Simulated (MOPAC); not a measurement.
## Run report: C$_{4}$H$_{6}$F$_{2}$O$_{4}$Ti, polarizability calculation

The run: polarizability calculation of C$_{4}$H$_{6}$F$_{2}$O$_{4}$Ti (cis-TiF2(OAc)2). Method and program: PM6-D3H4, closed shell, dispersion D3H4 (MOPAC 23.2.5).

The geometry comes from this level: GFN2-xTB.

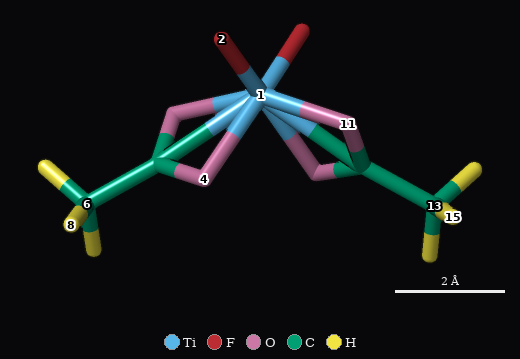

Figure 1. The input geometry (stick view, seen on its broad side; atoms are numbered from 1 in the order of the input). Sticks mark near contacts.

## Input (job.mop)
```
PM6-D3H4 SYMMETRY CHARGE=0 1SCF STATIC THREADS=1 AUX(PRECISION=6)
cis-TiF2(OAc)2

Ti  0.89777 1  0.00062 1  0.89790 1
F   0.77232 1 -0.06741 1  2.60481 1
F   2.60020 1  0.07094 1  0.71254 1
O  -1.07995 1  0.32374 1  0.77471 1
C  -0.79522 1  1.54741 1  0.76488 1
C  -1.85120 1  2.61110 1  0.77958 1
O   0.43591 1  1.85716 1  0.72645 1
H  -2.75067 1  2.23299 1  1.25780 1
H  -2.08419 1  2.87781 1 -0.25098 1
H  -1.47421 1  3.49400 1  1.28948 1
O   0.72297 1 -1.85683 1  0.44150 1
C   0.72781 1 -1.54796 1 -0.79050 1
C   0.76856 1 -2.61188 1 -1.84512 1
O   0.71310 1 -0.32454 1 -1.07636 1
H   0.24653 1 -3.49843 1 -1.49450 1
H   1.81212 1 -2.87184 1 -2.02267 1
H   0.33814 1 -2.23689 1 -2.76955 1
```

## File mol.xyz
```
17
cis-TiF2(OAc)2
Ti     0.897770     0.000620     0.897900
F      0.772320    -0.067410     2.604810
F      2.600200     0.070940     0.712540
O     -1.079950     0.323740     0.774710
C     -0.795220     1.547410     0.764880
C     -1.851200     2.611100     0.779580
O      0.435910     1.857160     0.726450
H     -2.750670     2.232990     1.257800
H     -2.084190     2.877810    -0.250980
H     -1.474210     3.494000     1.289480
O      0.722970    -1.856830     0.441500
C      0.727810    -1.547960    -0.790500
C      0.768560    -2.611880    -1.845120
O      0.713100    -0.324540    -1.076360
H      0.246530    -3.498430    -1.494500
H      1.812120    -2.871840    -2.022670
H      0.338140    -2.236890    -2.769550
```

Launch command:
```bash
obabel mol.xyz -omop -xk "PM6-D3H4 SYMMETRY CHARGE=0 1SCF STATIC THREADS=1 AUX(PRECISION=6)" -O job.mop
mopac job.mop
```

## The program's output
```
MOPAC v23.2.5
PM6-D3H4 CALCULATION RESULTS

 *  PM6-D3H4   - CORRECT DISPERSION AND HYDROGEN BOND TERMS USING THE D3H4 METHOD
 *  STATIC     - CALCULATE STATIC FIELD POLARIZABILITIES
 *  SYMMETRY   - SYMMETRY CONDITIONS TO BE IMPOSED
 *
 *
 *
 *                 CHARGE ON SYSTEM = 0
 *
 *
 *
 *  1SCF       - DO 1 SCF AND THEN STOP
 *  THREADS=1  - MULTI-THREADING NOT USED
 *  AUX        - OUTPUT AUXILIARY INFORMATION

                    PARAMETER DEPENDENCE DATA

        REFERENCE ATOM      FUNCTION NO.    DEPENDENT ATOM(S)

             DESCRIPTIONS OF THE FUNCTIONS USED

PM6-D3H4 SYMMETRY CHARGE=0 1SCF STATIC THREADS=1 AUX(PRECISION=6)
 cis-TiF2(OAc)2

   ATOM   CHEMICAL          X               Y               Z
  NUMBER   SYMBOL      (ANGSTROMS)     (ANGSTROMS)     (ANGSTROMS)

     1      Ti          0.89777000  *   0.00062000  *   0.89790000  *
     2       F          0.77232000  *  -0.06741000  *   2.60481000  *
     3       F          2.60020000  *   0.07094000  *   0.71254000  *
     4       O         -1.07995000  *   0.32374000  *   0.77471000  *
     5       C         -0.79522000  *   1.54741000  *   0.76488000  *
     6       C         -1.85120000  *   2.61110000  *   0.77958000  *
     7       O          0.43591000  *   1.85716000  *   0.72645000  *
     8       H         -2.75067000  *   2.23299000  *   1.25780000  *
     9       H         -2.08419000  *   2.87781000  *  -0.25098000  *
    10       H         -1.47421000  *   3.49400000  *   1.28948000  *
    11       O          0.72297000  *  -1.85683000  *   0.44150000  *
    12       C          0.72781000  *  -1.54796000  *  -0.79050000  *
    13       C          0.76856000  *  -2.61188000  *  -1.84512000  *
    14       O          0.71310000  *  -0.32454000  *  -1.07636000  *
    15       H          0.24653000  *  -3.49843000  *  -1.49450000  *
    16       H          1.81212000  *  -2.87184000  *  -2.02267000  *
    17       H          0.33814000  *  -2.23689000  *  -2.76955000  *

          CARTESIAN COORDINATES

    NO.       ATOM           X           Y           Z

     1        Ti          0.8978      0.0006      0.8979
     2         F          0.7723     -0.0674      2.6048
     3         F          2.6002      0.0709      0.7125
     4         O         -1.0799      0.3237      0.7747
     5         C         -0.7952      1.5474      0.7649
     6         C         -1.8512      2.6111      0.7796
     7         O          0.4359      1.8572      0.7265
     8         H         -2.7507      2.2330      1.2578
     9         H         -2.0842      2.8778     -0.2510
    10         H         -1.4742      3.4940      1.2895
    11         O          0.7230     -1.8568      0.4415
    12         C          0.7278     -1.5480     -0.7905
    13         C          0.7686     -2.6119     -1.8451
    14         O          0.7131     -0.3245     -1.0764
    15         H          0.2465     -3.4984     -1.4945
    16         H          1.8121     -2.8718     -2.0227
    17         H          0.3381     -2.2369     -2.7696

           Empirical Formula: C4 H6 O4 Ti F2  =    17 atoms

      MOLECULAR POINT GROUP   :   C1

      RHF CALCULATION, NO. OF DOUBLY OCCUPIED LEVELS = 32

 -------------------------------------------------------------------------------
 PM6-D3H4 SYMMETRY CHARGE=0 1SCF STATIC THREADS=1 AUX(PRECISION=6)
 cis-TiF2(OAc)2

     1SCF WAS SPECIFIED, SO BFGS WAS NOT USED
     SCF FIELD WAS ACHIEVED

                              PM6-D3H4 CALCULATION

          FINAL HEAT OF FORMATION =       -339.42175 KCAL/MOL =   -1420.14059 KJ/MOL

          COSMO AREA              =        180.48 SQUARE ANGSTROMS
          COSMO VOLUME            =        179.05 CUBIC ANGSTROMS

          IONIZATION POTENTIAL    =         12.731795 EV
          HOMO LUMO ENERGIES (EV) =        -12.732 -2.401
          NO. OF FILLED LEVELS    =         32
          MOLECULAR WEIGHT        =        203.9858         POINT GROUP:  C1

          MOLECULAR DIMENSIONS (Angstroms)

            Atom       Atom       Distance
            H    16    H    10     7.89267
            H     9    F     2     4.40335
            H    15    F     3     3.28728

          SCF CALCULATIONS        =          1

          WALL-CLOCK TIME         =      0.027 SECONDS
          COMPUTATION TIME        =      0.027 SECONDS

   ATOM   CHEMICAL          X               Y               Z
  NUMBER   SYMBOL      (ANGSTROMS)     (ANGSTROMS)     (ANGSTROMS)

     1      Ti          0.89777000  *   0.00062000  *   0.89790000  *
     2       F          0.77232000  *  -0.06741000  *   2.60481000  *
     3       F          2.60020000  *   0.07094000  *   0.71254000  *
     4       O         -1.07995000  *   0.32374000  *   0.77471000  *
     5       C         -0.79522000  *   1.54741000  *   0.76488000  *
     6       C         -1.85120000  *   2.61110000  *   0.77958000  *
     7       O          0.43591000  *   1.85716000  *   0.72645000  *
     8       H         -2.75067000  *   2.23299000  *   1.25780000  *
     9       H         -2.08419000  *   2.87781000  *  -0.25098000  *
    10       H         -1.47421000  *   3.49400000  *   1.28948000  *
    11       O          0.72297000  *  -1.85683000  *   0.44150000  *
    12       C          0.72781000  *  -1.54796000  *  -0.79050000  *
    13       C          0.76856000  *  -2.61188000  *  -1.84512000  *
    14       O          0.71310000  *  -0.32454000  *  -1.07636000  *
    15       H          0.24653000  *  -3.49843000  *  -1.49450000  *
    16       H          1.81212000  *  -2.87184000  *  -2.02267000  *
    17       H          0.33814000  *  -2.23689000  *  -2.76955000  *

                             CARTESIAN COORDINATES

   1   Ti        0.897770000     0.000620000     0.897900000
   2    F        0.772320000    -0.067410000     2.604810000
   3    F        2.600200000     0.070940000     0.712540000
   4    O       -1.079950000     0.323740000     0.774710000
   5    C       -0.795220000     1.547410000     0.764880000
   6    C       -1.851200000     2.611100000     0.779580000
   7    O        0.435910000     1.857160000     0.726450000
   8    H       -2.750670000     2.232990000     1.257800000
   9    H       -2.084190000     2.877810000    -0.250980000
  10    H       -1.474210000     3.494000000     1.289480000
  11    O        0.722970000    -1.856830000     0.441500000
  12    C        0.727810000    -1.547960000    -0.790500000
  13    C        0.768560000    -2.611880000    -1.845120000
  14    O        0.713100000    -0.324540000    -1.076360000
  15    H        0.246530000    -3.498430000    -1.494500000
  16    H        1.812120000    -2.871840000    -2.022670000
  17    H        0.338140000    -2.236890000    -2.769550000

           Empirical Formula: C4 H6 O4 Ti F2  =    17 atoms

      MOLECULAR POINT GROUP   :   C1

                  EIGENVALUES
 -40.47012 -39.55043 -36.08361 -34.07395 -31.85488 -31.54797 -27.78515 -27.76803
 -21.55403 -21.48695 -19.51561 -19.03545 -18.49811 -17.87751 -17.38436 -17.23693
 -16.12583 -15.61207 -15.23883 -15.17250 -15.16518 -15.07654 -14.95666 -14.48260
 -14.34471 -14.11383 -13.27978 -13.08680 -13.04717 -12.80522 -12.77133 -12.73180
  -2.40063  -1.21939  -1.14034  -0.50080  -0.11931   0.29818   1.10453   1.25535
   1.65675   1.71194   2.71079   2.76447   2.88913   2.92440   4.36010   4.36624
   4.56502   4.57547   4.63663   5.09173   5.40960   5.41891   5.64233

              NET ATOMIC CHARGES AND DIPOLE CONTRIBUTIONS

  ATOM NO.   TYPE          CHARGE      No. of ELECS.   s-Pop       p-Pop       d-Pop
    1         Ti           1.142203        2.8578     0.02647     0.75223     2.07909
    2          F          -0.357620        7.3576     1.92069     5.43693
    3          F          -0.359931        7.3599     1.92080     5.43913
    4          O          -0.541881        6.5419     1.74746     4.79442
    5          C           0.785048        3.2150     1.05738     2.15758
    6          C          -0.572320        4.5723     1.09638     3.47594
    7          O          -0.517499        6.5175     1.72716     4.79034
    8          H           0.210563        0.7894     0.78944
    9          H           0.211751        0.7882     0.78825
   10          H           0.212425        0.7876     0.78757
   11          O          -0.517235        6.5172     1.72720     4.79003
   12          C           0.785219        3.2148     1.05733     2.15746
   13          C          -0.572875        4.5729     1.09637     3.47651
   14          O          -0.543094        6.5431     1.74791     4.79518
   15          H           0.211878        0.7881     0.78812
   16          H           0.213947        0.7861     0.78605
   17          H           0.209420        0.7906     0.79058
 DIPOLE           X         Y         Z       TOTAL
 POINT-CHG.    -4.058    -0.008    -4.107     5.774
 HYBRID         0.483     0.001     0.418     0.639
 SUM           -3.574    -0.007    -3.689     5.137

          ATOMIC ORBITAL ELECTRON POPULATIONS

     Atom    s        px        py        pz      x^2-y^2     xz        z^2       yz        xy
    1 Ti   0.02647   0.22865   0.29591   0.22768   0.46304   0.43123   0.44612   0.37030   0.36840
    2  F   1.92069   1.81510   1.74754   1.87429
    3  F   1.92080   1.87314   1.74883   1.81716
    4  O   1.74746   1.80601   1.34134   1.64707
    5  C   1.05738   0.79281   0.79771   0.56706
    6  C   1.09638   1.12676   1.12605   1.22313
    7  O   1.72716   1.34233   1.80280   1.64521
    8  H   0.78944
    9  H   0.78825
   10  H   0.78757
   11  O   1.72720   1.64538   1.80291   1.34175
   12  C   1.05733   0.56703   0.79762   0.79280
   13  C   1.09637   1.22509   1.12531   1.12611
   14  O   1.74791   1.64737   1.34165   1.80616
   15  H   0.78812
   16  H   0.78605
   17  H   0.79058

    THE F-F METHOD IS PERFORMED USING BOTH AN ENERGY
    AND DIPOLE MOMENT EXPANSION.  THESE RESULTS ARE
    LISTED BELOW AS "H.o.F." AND "Dipole", RESPECTIVELY.

          MOLECULAR WEIGHT =  203.99

          ROTATIONAL CONSTANTS IN CM(-1)

          A =    0.05070864   B =    0.02612333   C =    0.02169597

           PRINCIPAL MOMENTS OF INERTIA IN UNITS OF 10**(-40)*GRAM-CM**2

          A =      552.0312   B =     1071.5612   C =     1290.2280

 ROTATION MATRIX FOR ORIENTATION OF MOLECULE:

         0.421027    0.709586   -0.564999
        -0.802434    0.000972   -0.596740
        -0.422889    0.704618    0.569805

          CARTESIAN COORDINATES

    NO.       ATOM         X         Y         Z

     1        Ti        0.0006    0.5600   -0.0003
     2         F       -0.7195    1.6736    1.0837
     3         F        0.7393    1.6374   -1.1098
     4         O       -1.0393   -0.9299    0.8541
     5         C       -1.8971   -0.7336   -0.0426
     6         C       -3.2015   -1.4715   -0.0724
     7         O       -1.6111    0.1132   -0.9450
     8         H       -3.4790   -1.7732    0.9340
     9         H       -3.0778   -2.3627   -0.6871
    10         H       -3.9669   -0.8439   -0.5217
    11         O        1.6105    0.1125    0.9468
    12         C        1.8857   -0.7518    0.0577
    13         C        3.2025   -1.4671    0.0687
    14         O        1.0187   -0.9625   -0.8269
    15         H        3.5459   -1.5913    1.0924
    16         H        3.9256   -0.8519   -0.4670
    17         H        3.1114   -2.4235   -0.4387

 ENERGY OF "REORIENTED" SYSTEM WITHOUT FIELD:     -339.42175 Kcal/mol

 APPLIED ELECTRIC FIELD MAGNITUDE:         0.10284 VOLTS PER ANGSTROM
    Step  1 of 36 done (+X)
    Step  2 of 36 done (-X)
    Step  3 of 36 done (+2X)
    Step  4 of 36 done (-2X)
    Step  5 of 36 done (+Y)
    Step  6 of 36 done (-Y)
    Step  7 of 36 done (+2Y)
    Step  8 of 36 done (-2Y)
    Step  9 of 36 done (+Y+X)

                     H.o.F.         Dipole

     X             -0.024285      -0.024255
     Y              2.076133       2.076045
     X              0.030961       0.030980

 MAGNITUDE:         2.076505       2.076417  (A.U.)
                    5.277951       5.277726  (DEBYE)

 Polarizability Tensor from Heat of Formation:

                     1          2          3
 ------------------------------------------
          1 101.251048
          2   0.406880  87.132819
          3   2.424821   0.322948  84.510557

    ROOT NO.    1           2           3

            84.14325    87.14209   101.60908

         1  -0.13774    -0.04292    -0.98954
         2  -0.08783     0.99565    -0.03096
         3   0.98657     0.08264    -0.14092

 Polarizability Tensor from Dipole Moment:

                     1          2          3
 ------------------------------------------
          1 101.214571
          2   0.369198  87.097403
          3   2.448865   0.288316  84.467697

    ROOT NO.    1           2           3

            84.09878    87.10417   101.57672

         1  -0.13956    -0.03874    -0.98946
         2  -0.07773     0.99658    -0.02806
         3   0.98716     0.07300    -0.14210

 Average Polarizability from:     H.o.F         Dipole
                               90.964808      90.926557  A.U.
                               13.479165      13.473497  ANG.**3
                            2.695760D-23   2.694627D-23  ESU

 *                    *
 * JOB ENDED NORMALLY *
 *                    *

 TOTAL JOB TIME:             0.25 SECONDS

 == MOPAC DONE ==
```

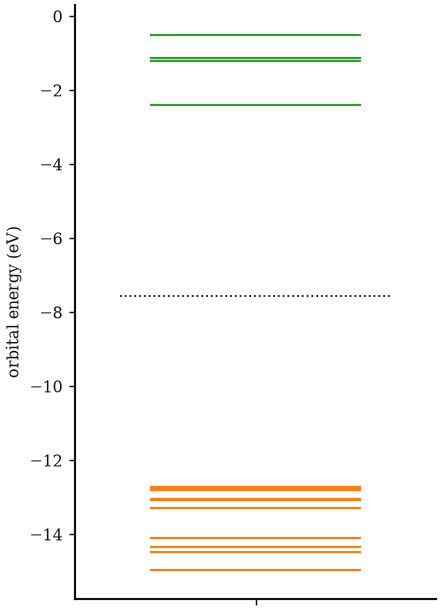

Figure 2. Orbital energies near the frontier; the dotted line parts filled from empty levels, and levels within 0.02 eV of each other stand side by side. Highest filled −12.73 eV, lowest empty −2.40 eV, 10.33 eV apart.

## Results in brief

```tsv
quantity	value
outcome	converged
heat of formation	−339.42 kcal/mol
basis functions	55
HOMO	−12.73 eV
LUMO	−2.40 eV
dipole moment	5.14 D
hardware	1 thread of Arm Neoverse N1, 98 GiB of memory available, shared host
peak memory	0.076 GiB
```

Settings noted for this run: keyword. MOPAC's energies along a path are heats of formation.
